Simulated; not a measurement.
C₂H₇FGa: molecular dynamics (part 1 of 4)

C₂H₇FGa, multiplicity 2, computed with UKS PBE/def2-SVP.

It belongs to a series of runs on one base structure; here: dynamics from the highest image of the converged band.

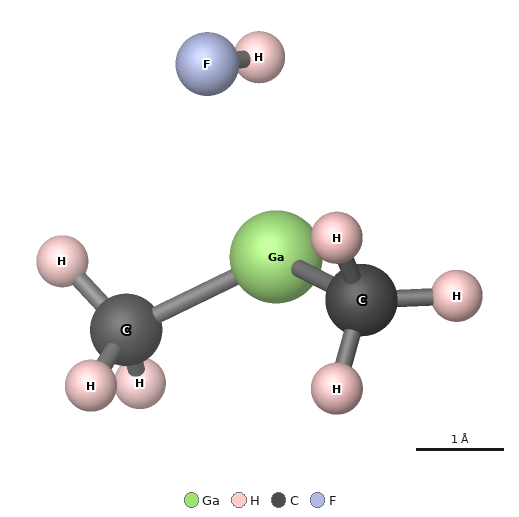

**Figure 1.** The structure as given in the input (ball-and-stick view, seen at a tilt). Sticks mark near contacts. Bond lengths as drawn: C–Ga 2.01 Å, C–H 1.11 Å and F–H 0.96 Å.

Summary:

```tsv
quantity	value
outcome	finished
mean temperature over the second half	128 K
trajectory	200 steps, 100 fs
ensemble	nve
temperature in the input	300.0 K
time step	0.5 fs
potential energy (last step)	−57257.7383 eV
mean-field energy (last step)	−57257.7383 eV
⟨S²⟩ (last step)	0.751
largest force (length of the vector) (last step)	1.280 eV/Å
hardware	4 threads of AMD EPYC (Zen 5), 32 GiB of memory available, shared host
wall time	2.4 min (CPU time 9 min)
peak memory	0.22 GiB
```

Notes:

So short a trajectory is not equilibrated.

Input file:
```yaml
crystal:
  periodic: [false, false, false]
  atoms:
    - { symbol: Ga, position_ang: [0.000723, -0.62049, -0.162026] }
    - { symbol: H, position_ang: [0.012206, -0.336637, 2.139112] }
    - { symbol: C, position_ang: [1.768505, -0.020305, -0.901201] }
    - { symbol: H, position_ang: [2.297083, -0.877078, -1.366105] }
    - { symbol: H, position_ang: [1.625142, 0.77352, -1.663415] }
    - { symbol: H, position_ang: [2.402453, 0.370774, -0.080799] }
    - { symbol: C, position_ang: [-1.773481, -0.064373, -0.918953] }
    - { symbol: H, position_ang: [-2.524981, -0.874443, -0.851212] }
    - { symbol: H, position_ang: [-2.141165, 0.803144, -0.332482] }
    - { symbol: H, position_ang: [-1.661035, 0.24406, -1.979282] }
    - { symbol: F, position_ang: [-0.005349, 0.601727, 1.944864] }
magnetization:
  spin_polarized: true
  initial_magnetization: 1
basis:
  gaussian: { orbitals: def2-SVP }
hamiltonian:
  xc: pbe
md:
  timestep: 0.5
  n_steps: 200
  ensemble: nve
  temperature: 300.0
  initial_velocities: maxwell_boltzmann
  seed: 6189
```

Run as:
```bash
dft run input.yaml --threads 4 --pin off --max-ram 5120MiB --backend cpu --events-out ev --progress --plain --runs-dir out
```

Log:
```
Engine: dft, x86_64-unknown-linux-gnu
Functional definition: PBE
  parameter kappa = 0.804
  parameter beta = 0.06672455060314922
  exchange = pbe_x(kappa = kappa, mu = beta*pi^2/3)
  correlation = pbe_c(beta = beta)
1225 factors; their error is unknown
mean field evaluation 1: about -57241.2014 eV, gradient 6.0e1 eV
mean field evaluation 2: about -57202.9353 eV, gradient 9.3e1 eV
mean field evaluation 4: about -57257.8068 eV, gradient 6.0e0 eV
mean field evaluation 8: about -57257.9709 eV, gradient 1.4e-1 eV
mean field evaluation 16: about -57257.9200 eV, gradient 2.3e-4 eV
mean field -57257.91999615 eV, -2104.1897490464 hartree, gradient 4.6e-5 eV, S^2 0.751027; 0 other end points of the search recorded, 0 dependent functions left out
the calculation of the forces begins
reference -57257.92003617 eV, -2104.1897505170 hartree; 30, 29 occupied and 79, 80 virtual orbitals, 1225 factors
md step     0: t =     0.00 fs  T =   300.0 K  F+E_penalty+E_count = -57257.91999615 eV  E_kin = 0.349002 eV  conserved = -57257.57099415 eV  (29 SCF iters)
these checks for a lower state are left out or cut short: starts, cluster_reference, orbital_swaps, neighbouring_geometries, increment
1225 factors; their error is unknown
mean field -57257.91410867 eV, -2104.1895326856 hartree, gradient 1.4e-5 eV, S^2 0.751024; 0 other end points of the search recorded, 0 dependent functions left out
the calculation of the forces begins
reference -57257.91414875 eV, -2104.1895341582 hartree; 30, 29 occupied and 79, 80 virtual orbitals, 1225 factors
md step     1: t =     0.50 fs  T =   295.0 K  F+E_penalty+E_count = -57257.91410867 eV  E_kin = 0.343219 eV  conserved = -57257.57089017 eV  (31 SCF iters)
[... from here on the SCF iterations and repeated set-up lines of each step are left out, up to the last step ...]
md step     2: t =     1.00 fs  T =   281.4 K  F+E_penalty+E_count = -57257.89804719 eV  E_kin = 0.327418 eV  conserved = -57257.57062898 eV  (32 SCF iters)
md step     3: t =     1.50 fs  T =   262.7 K  F+E_penalty+E_count = -57257.87587704 eV  E_kin = 0.305580 eV  conserved = -57257.57029686 eV  (31 SCF iters)
md step     4: t =     2.00 fs  T =   243.1 K  F+E_penalty+E_count = -57257.85278859 eV  E_kin = 0.282791 eV  conserved = -57257.56999734 eV  (31 SCF iters)
md step     5: t =     2.50 fs  T =   226.6 K  F+E_penalty+E_count = -57257.83347863 eV  E_kin = 0.263661 eV  conserved = -57257.56981807 eV  (31 SCF iters)
md step     6: t =     3.00 fs  T =   215.7 K  F+E_penalty+E_count = -57257.82077499 eV  E_kin = 0.250972 eV  conserved = -57257.56980252 eV  (32 SCF iters)
md step     7: t =     3.50 fs  T =   210.6 K  F+E_penalty+E_count = -57257.81494802 eV  E_kin = 0.245011 eV  conserved = -57257.56993729 eV  (33 SCF iters)
md step     8: t =     4.00 fs  T =   209.5 K  F+E_penalty+E_count = -57257.81390447 eV  E_kin = 0.243742 eV  conserved = -57257.57016237 eV  (31 SCF iters)
md step     9: t =     4.50 fs  T =   209.5 K  F+E_penalty+E_count = -57257.81411638 eV  E_kin = 0.243721 eV  conserved = -57257.57039577 eV  (31 SCF iters)
md step    10: t =     5.00 fs  T =   207.5 K  F+E_penalty+E_count = -57257.81190729 eV  E_kin = 0.241347 eV  conserved = -57257.57056030 eV  (32 SCF iters)
md step    11: t =     5.50 fs  T =   201.2 K  F+E_penalty+E_count = -57257.80468550 eV  E_kin = 0.234085 eV  conserved = -57257.57060096 eV  (31 SCF iters)
md step    12: t =     6.00 fs  T =   190.3 K  F+E_penalty+E_count = -57257.79182407 eV  E_kin = 0.221327 eV  conserved = -57257.57049702 eV  (32 SCF iters)
md step    13: t =     6.50 fs  T =   176.0 K  F+E_penalty+E_count = -57257.77498414 eV  E_kin = 0.204714 eV  conserved = -57257.57027028 eV  (31 SCF iters)
md step    14: t =     7.00 fs  T =   161.4 K  F+E_penalty+E_count = -57257.75775173 eV  E_kin = 0.187765 eV  conserved = -57257.56998686 eV  (32 SCF iters)
md step    15: t =     7.50 fs  T =   150.3 K  F+E_penalty+E_count = -57257.74458301 eV  E_kin = 0.174841 eV  conserved = -57257.56974244 eV  (33 SCF iters)
md step    16: t =     8.00 fs  T =   145.9 K  F+E_penalty+E_count = -57257.73930315 eV  E_kin = 0.169674 eV  conserved = -57257.56962929 eV  (32 SCF iters)
md step    17: t =     8.50 fs  T =   149.6 K  F+E_penalty+E_count = -57257.74367921 eV  E_kin = 0.173983 eV  conserved = -57257.56969582 eV  (33 SCF iters)
md step    18: t =     9.00 fs  T =   160.5 K  F+E_penalty+E_count = -57257.75667566 eV  E_kin = 0.186753 eV  conserved = -57257.56992289 eV  (32 SCF iters)
md step    19: t =     9.50 fs  T =   175.8 K  F+E_penalty+E_count = -57257.77474475 eV  E_kin = 0.204512 eV  conserved = -57257.57023301 eV  (32 SCF iters)
md step    20: t =    10.00 fs  T =   191.3 K  F+E_penalty+E_count = -57257.79302012 eV  E_kin = 0.222495 eV  conserved = -57257.57052483 eV  (32 SCF iters)
md step    21: t =    10.50 fs  T =   203.0 K  F+E_penalty+E_count = -57257.80689024 eV  E_kin = 0.236177 eV  conserved = -57257.57071289 eV  (32 SCF iters)
md step    22: t =    11.00 fs  T =   208.5 K  F+E_penalty+E_count = -57257.81334772 eV  E_kin = 0.242595 eV  conserved = -57257.57075263 eV  (32 SCF iters)
md step    23: t =    11.50 fs  T =   207.2 K  F+E_penalty+E_count = -57257.81171361 eV  E_kin = 0.241068 eV  conserved = -57257.57064527 eV  (32 SCF iters)
md step    24: t =    12.00 fs  T =   200.4 K  F+E_penalty+E_count = -57257.80362323 eV  E_kin = 0.233189 eV  conserved = -57257.57043419 eV  (31 SCF iters)
md step    25: t =    12.50 fs  T =   191.0 K  F+E_penalty+E_count = -57257.79235330 eV  E_kin = 0.222163 eV  conserved = -57257.57019018 eV  (32 SCF iters)
md step    26: t =    13.00 fs  T =   182.0 K  F+E_penalty+E_count = -57257.78171095 eV  E_kin = 0.211719 eV  conserved = -57257.56999165 eV  (31 SCF iters)
md step    27: t =    13.50 fs  T =   176.1 K  F+E_penalty+E_count = -57257.77480275 eV  E_kin = 0.204902 eV  conserved = -57257.56990044 eV  (32 SCF iters)
md step    28: t =    14.00 fs  T =   174.6 K  F+E_penalty+E_count = -57257.77306737 eV  E_kin = 0.203127 eV  conserved = -57257.56994013 eV  (32 SCF iters)
md step    29: t =    14.50 fs  T =   176.9 K  F+E_penalty+E_count = -57257.77590165 eV  E_kin = 0.205813 eV  conserved = -57257.57008913 eV  (32 SCF iters)
md step    30: t =    15.00 fs  T =   181.1 K  F+E_penalty+E_count = -57257.78099033 eV  E_kin = 0.210699 eV  conserved = -57257.57029134 eV  (32 SCF iters)
md step    31: t =    15.50 fs  T =   184.6 K  F+E_penalty+E_count = -57257.78517625 eV  E_kin = 0.214698 eV  conserved = -57257.57047822 eV  (32 SCF iters)
md step    32: t =    16.00 fs  T =   184.8 K  F+E_penalty+E_count = -57257.78553595 eV  E_kin = 0.214946 eV  conserved = -57257.57058996 eV  (32 SCF iters)
md step    33: t =    16.50 fs  T =   180.3 K  F+E_penalty+E_count = -57257.78033089 eV  E_kin = 0.209742 eV  conserved = -57257.57058877 eV  (32 SCF iters)
md step    34: t =    17.00 fs  T =   171.2 K  F+E_penalty+E_count = -57257.76960983 eV  E_kin = 0.199144 eV  conserved = -57257.57046628 eV  (31 SCF iters)
md step    35: t =    17.50 fs  T =   159.1 K  F+E_penalty+E_count = -57257.75533136 eV  E_kin = 0.185082 eV  conserved = -57257.57024890 eV  (32 SCF iters)
md step    36: t =    18.00 fs  T =   146.9 K  F+E_penalty+E_count = -57257.74093416 eV  E_kin = 0.170938 eV  conserved = -57257.56999597 eV  (32 SCF iters)
md step    37: t =    18.50 fs  T =   138.1 K  F+E_penalty+E_count = -57257.73039115 eV  E_kin = 0.160604 eV  conserved = -57257.56978667 eV  (31 SCF iters)
md step    38: t =    19.00 fs  T =   135.2 K  F+E_penalty+E_count = -57257.72696954 eV  E_kin = 0.157277 eV  conserved = -57257.56969295 eV  (27 SCF iters)
md step    39: t =    19.50 fs  T =   139.6 K  F+E_penalty+E_count = -57257.73211902 eV  E_kin = 0.162370 eV  conserved = -57257.56974923 eV  (30 SCF iters)
md step    40: t =    20.00 fs  T =   150.4 K  F+E_penalty+E_count = -57257.74494619 eV  E_kin = 0.175010 eV  conserved = -57257.56993619 eV  (30 SCF iters)
md step    41: t =    20.50 fs  T =   165.3 K  F+E_penalty+E_count = -57257.76251286 eV  E_kin = 0.192323 eV  conserved = -57257.57019004 eV  (30 SCF iters)
md step    42: t =    21.00 fs  T =   180.9 K  F+E_penalty+E_count = -57257.78082266 eV  E_kin = 0.210393 eV  conserved = -57257.57043001 eV  (31 SCF iters)
md step    43: t =    21.50 fs  T =   193.8 K  F+E_penalty+E_count = -57257.79608057 eV  E_kin = 0.225492 eV  conserved = -57257.57058811 eV  (31 SCF iters)
md step    44: t =    22.00 fs  T =   202.1 K  F+E_penalty+E_count = -57257.80576903 eV  E_kin = 0.235142 eV  conserved = -57257.57062686 eV  (32 SCF iters)
md step    45: t =    22.50 fs  T =   205.2 K  F+E_penalty+E_count = -57257.80924471 eV  E_kin = 0.238699 eV  conserved = -57257.57054607 eV  (31 SCF iters)
md step    46: t =    23.00 fs  T =   204.0 K  F+E_penalty+E_count = -57257.80775141 eV  E_kin = 0.237373 eV  conserved = -57257.57037884 eV  (31 SCF iters)
md step    47: t =    23.50 fs  T =   200.9 K  F+E_penalty+E_count = -57257.80389629 eV  E_kin = 0.233713 eV  conserved = -57257.57018339 eV  (31 SCF iters)
md step    48: t =    24.00 fs  T =   198.3 K  F+E_penalty+E_count = -57257.80073329 eV  E_kin = 0.230706 eV  conserved = -57257.57002682 eV  (32 SCF iters)
md step    49: t =    24.50 fs  T =   198.3 K  F+E_penalty+E_count = -57257.80070809 eV  E_kin = 0.230744 eV  conserved = -57257.56996443 eV  (32 SCF iters)
md step    50: t =    25.00 fs  T =   201.8 K  F+E_penalty+E_count = -57257.80479802 eV  E_kin = 0.234779 eV  conserved = -57257.57001897 eV  (32 SCF iters)
md step    51: t =    25.50 fs  T =   208.0 K  F+E_penalty+E_count = -57257.81215931 eV  E_kin = 0.241988 eV  conserved = -57257.57017129 eV  (32 SCF iters)
md step    52: t =    26.00 fs  T =   214.9 K  F+E_penalty+E_count = -57257.82041702 eV  E_kin = 0.250047 eV  conserved = -57257.57037024 eV  (32 SCF iters)
md step    53: t =    26.50 fs  T =   220.0 K  F+E_penalty+E_count = -57257.82646840 eV  E_kin = 0.255919 eV  conserved = -57257.57054982 eV  (31 SCF iters)
md step    54: t =    27.00 fs  T =   220.8 K  F+E_penalty+E_count = -57257.82750942 eV  E_kin = 0.256858 eV  conserved = -57257.57065191 eV  (31 SCF iters)
md step    55: t =    27.50 fs  T =   216.0 K  F+E_penalty+E_count = -57257.82195212 eV  E_kin = 0.251311 eV  conserved = -57257.57064091 eV  (32 SCF iters)
md step    56: t =    28.00 fs  T =   205.9 K  F+E_penalty+E_count = -57257.80998765 eV  E_kin = 0.239475 eV  conserved = -57257.57051300 eV  (31 SCF iters)
md step    57: t =    28.50 fs  T =   192.0 K  F+E_penalty+E_count = -57257.79363865 eV  E_kin = 0.223338 eV  conserved = -57257.57030036 eV  (32 SCF iters)
md step    58: t =    29.00 fs  T =   177.2 K  F+E_penalty+E_count = -57257.77624143 eV  E_kin = 0.206175 eV  conserved = -57257.57006638 eV  (31 SCF iters)
md step    59: t =    29.50 fs  T =   164.7 K  F+E_penalty+E_count = -57257.76144987 eV  E_kin = 0.191563 eV  conserved = -57257.56988680 eV  (31 SCF iters)
md step    60: t =    30.00 fs  T =   156.7 K  F+E_penalty+E_count = -57257.75205911 eV  E_kin = 0.182238 eV  conserved = -57257.56982147 eV  (31 SCF iters)
md step    61: t =    30.50 fs  T =   154.0 K  F+E_penalty+E_count = -57257.74908683 eV  E_kin = 0.179198 eV  conserved = -57257.56988862 eV  (31 SCF iters)
md step    62: t =    31.00 fs  T =   156.0 K  F+E_penalty+E_count = -57257.75149258 eV  E_kin = 0.181434 eV  conserved = -57257.57005840 eV  (31 SCF iters)
md step    63: t =    31.50 fs  T =   160.2 K  F+E_penalty+E_count = -57257.75663946 eV  E_kin = 0.186373 eV  conserved = -57257.57026658 eV  (31 SCF iters)
md step    64: t =    32.00 fs  T =   164.0 K  F+E_penalty+E_count = -57257.76128437 eV  E_kin = 0.190842 eV  conserved = -57257.57044192 eV  (32 SCF iters)
md step    65: t =    32.50 fs  T =   165.2 K  F+E_penalty+E_count = -57257.76269214 eV  E_kin = 0.192163 eV  conserved = -57257.57052961 eV  (32 SCF iters)
md step    66: t =    33.00 fs  T =   162.5 K  F+E_penalty+E_count = -57257.75949625 eV  E_kin = 0.188990 eV  conserved = -57257.57050622 eV  (32 SCF iters)
md step    67: t =    33.50 fs  T =   156.2 K  F+E_penalty+E_count = -57257.75207048 eV  E_kin = 0.181687 eV  conserved = -57257.57038341 eV  (32 SCF iters)
md step    68: t =    34.00 fs  T =   148.0 K  F+E_penalty+E_count = -57257.74234256 eV  E_kin = 0.172138 eV  conserved = -57257.57020422 eV  (32 SCF iters)
md step    69: t =    34.50 fs  T =   140.2 K  F+E_penalty+E_count = -57257.73311234 eV  E_kin = 0.163081 eV  conserved = -57257.57003171 eV  (31 SCF iters)
md step    70: t =    35.00 fs  T =   135.1 K  F+E_penalty+E_count = -57257.72706080 eV  E_kin = 0.157131 eV  conserved = -57257.56992991 eV  (32 SCF iters)
md step    71: t =    35.50 fs  T =   133.9 K  F+E_penalty+E_count = -57257.72575719 eV  E_kin = 0.155817 eV  conserved = -57257.56993980 eV  (32 SCF iters)
md step    72: t =    36.00 fs  T =   136.7 K  F+E_penalty+E_count = -57257.72903394 eV  E_kin = 0.158973 eV  conserved = -57257.57006055 eV  (32 SCF iters)
md step    73: t =    36.50 fs  T =   141.6 K  F+E_penalty+E_count = -57257.73500805 eV  E_kin = 0.164760 eV  conserved = -57257.57024783 eV  (32 SCF iters)
md step    74: t =    37.00 fs  T =   146.4 K  F+E_penalty+E_count = -57257.74077003 eV  E_kin = 0.170338 eV  conserved = -57257.57043169 eV  (32 SCF iters)
md step    75: t =    37.50 fs  T =   148.6 K  F+E_penalty+E_count = -57257.74346685 eV  E_kin = 0.172922 eV  conserved = -57257.57054519 eV  (32 SCF iters)
md step    76: t =    38.00 fs  T =   146.8 K  F+E_penalty+E_count = -57257.74134003 eV  E_kin = 0.170790 eV  conserved = -57257.57055027 eV  (32 SCF iters)
md step    77: t =    38.50 fs  T =   140.9 K  F+E_penalty+E_count = -57257.73431998 eV  E_kin = 0.163870 eV  conserved = -57257.57045039 eV  (32 SCF iters)
md step    78: t =    39.00 fs  T =   132.1 K  F+E_penalty+E_count = -57257.72397704 eV  E_kin = 0.153691 eV  conserved = -57257.57028611 eV  (31 SCF iters)
md step    79: t =    39.50 fs  T =   122.7 K  F+E_penalty+E_count = -57257.71289552 eV  E_kin = 0.142779 eV  conserved = -57257.57011606 eV  (31 SCF iters)
md step    80: t =    40.00 fs  T =   115.0 K  F+E_penalty+E_count = -57257.70376336 eV  E_kin = 0.133771 eV  conserved = -57257.56999236 eV  (32 SCF iters)
md step    81: t =    40.50 fs  T =   110.6 K  F+E_penalty+E_count = -57257.69855196 eV  E_kin = 0.128608 eV  conserved = -57257.56994402 eV  (32 SCF iters)
md step    82: t =    41.00 fs  T =   110.1 K  F+E_penalty+E_count = -57257.69804729 eV  E_kin = 0.128073 eV  conserved = -57257.56997380 eV  (32 SCF iters)
md step    83: t =    41.50 fs  T =   113.2 K  F+E_penalty+E_count = -57257.70179179 eV  E_kin = 0.131727 eV  conserved = -57257.57006477 eV  (32 SCF iters)
md step    84: t =    42.00 fs  T =   118.8 K  F+E_penalty+E_count = -57257.70835057 eV  E_kin = 0.138163 eV  conserved = -57257.57018763 eV  (31 SCF iters)
md step    85: t =    42.50 fs  T =   125.1 K  F+E_penalty+E_count = -57257.71578344 eV  E_kin = 0.145476 eV  conserved = -57257.57030732 eV  (32 SCF iters)
md step    86: t =    43.00 fs  T =   130.5 K  F+E_penalty+E_count = -57257.72220792 eV  E_kin = 0.151818 eV  conserved = -57257.57039030 eV  (31 SCF iters)
md step    87: t =    43.50 fs  T =   134.0 K  F+E_penalty+E_count = -57257.72632995 eV  E_kin = 0.155916 eV  conserved = -57257.57041353 eV  (31 SCF iters)
md step    88: t =    44.00 fs  T =   135.3 K  F+E_penalty+E_count = -57257.72780439 eV  E_kin = 0.157433 eV  conserved = -57257.57037131 eV  (31 SCF iters)
md step    89: t =    44.50 fs  T =   135.0 K  F+E_penalty+E_count = -57257.72731170 eV  E_kin = 0.157032 eV  conserved = -57257.57027993 eV  (32 SCF iters)
md step    90: t =    45.00 fs  T =   134.2 K  F+E_penalty+E_count = -57257.72629194 eV  E_kin = 0.156116 eV  conserved = -57257.57017553 eV  (31 SCF iters)
md step    91: t =    45.50 fs  T =   134.3 K  F+E_penalty+E_count = -57257.72637917 eV  E_kin = 0.156277 eV  conserved = -57257.57010186 eV  (32 SCF iters)
md step    92: t =    46.00 fs  T =   136.3 K  F+E_penalty+E_count = -57257.72871345 eV  E_kin = 0.158619 eV  conserved = -57257.57009457 eV  (31 SCF iters)
md step    93: t =    46.50 fs  T =   140.3 K  F+E_penalty+E_count = -57257.73340213 eV  E_kin = 0.163241 eV  conserved = -57257.57016149 eV  (32 SCF iters)
md step    94: t =    47.00 fs  T =   145.4 K  F+E_penalty+E_count = -57257.73940971 eV  E_kin = 0.169134 eV  conserved = -57257.57027575 eV  (32 SCF iters)
md step    95: t =    47.50 fs  T =   150.1 K  F+E_penalty+E_count = -57257.74496893 eV  E_kin = 0.174580 eV  conserved = -57257.57038859 eV  (32 SCF iters)
md step    96: t =    48.00 fs  T =   152.9 K  F+E_penalty+E_count = -57257.74831644 eV  E_kin = 0.177860 eV  conserved = -57257.57045680 eV  (31 SCF iters)
md step    97: t =    48.50 fs  T =   152.9 K  F+E_penalty+E_count = -57257.74835191 eV  E_kin = 0.177887 eV  conserved = -57257.57046534 eV  (32 SCF iters)
md step    98: t =    49.00 fs  T =   150.0 K  F+E_penalty+E_count = -57257.74488162 eV  E_kin = 0.174452 eV  conserved = -57257.57042972 eV  (32 SCF iters)
md step    99: t =    49.50 fs  T =   144.4 K  F+E_penalty+E_count = -57257.73840844 eV  E_kin = 0.168031 eV  conserved = -57257.57037700 eV  (30 SCF iters)
md step   100: t =    50.00 fs  T =   137.0 K  F+E_penalty+E_count = -57257.72974043 eV  E_kin = 0.159417 eV  conserved = -57257.57032325 eV  (31 SCF iters)
md step   101: t =    50.50 fs  T =   128.5 K  F+E_penalty+E_count = -57257.71974606 eV  E_kin = 0.149480 eV  conserved = -57257.57026639 eV  (31 SCF iters)
md step   102: t =    51.00 fs  T =   119.6 K  F+E_penalty+E_count = -57257.70935788 eV  E_kin = 0.139159 eV  conserved = -57257.57019887 eV  (31 SCF iters)
md step   103: t =    51.50 fs  T =   111.3 K  F+E_penalty+E_count = -57257.69964879 eV  E_kin = 0.129522 eV  conserved = -57257.57012670 eV  (31 SCF iters)
```
